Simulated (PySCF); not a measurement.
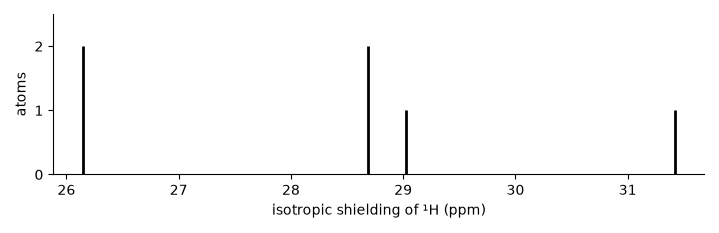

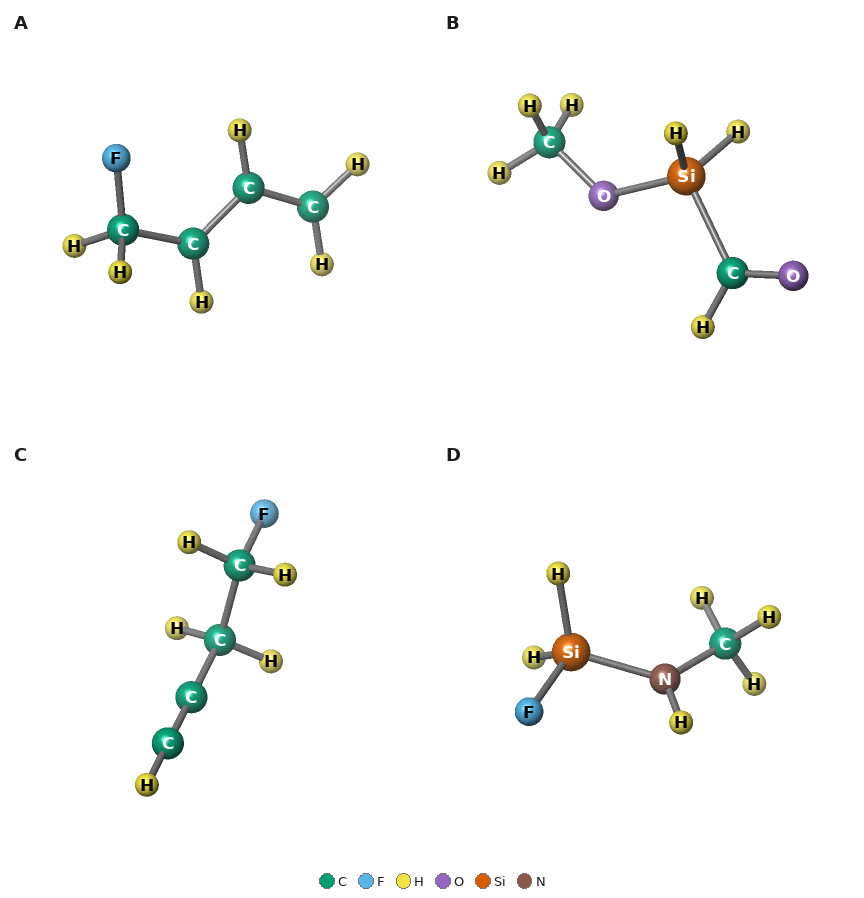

The sticks are computed shieldings of one of the molecules, for one fixed geometry (PBE0-D3(BJ)/def2-SVP) with near-equal lines merged to their mean. Low shielding means a high chemical shift. Method: GIAO B97-2/pcSseg-2 NMR shielding, non-relativistic, gas phase (PySCF 2.14.0).

Which molecule gives this pattern?

Answer. D, `CN[SiH2]F`. Its 6 H atoms give lines at 26.15 (2 atoms), 28.69 (2 atoms), 29.02, 31.42 ppm.

Timing: 4 timed runs behind this (B97-2/pcSseg-2 NMR shielding; inputs of 10 to 11 atoms) took 22 to 32 s of wall time each, on one thread (processor not recorded).
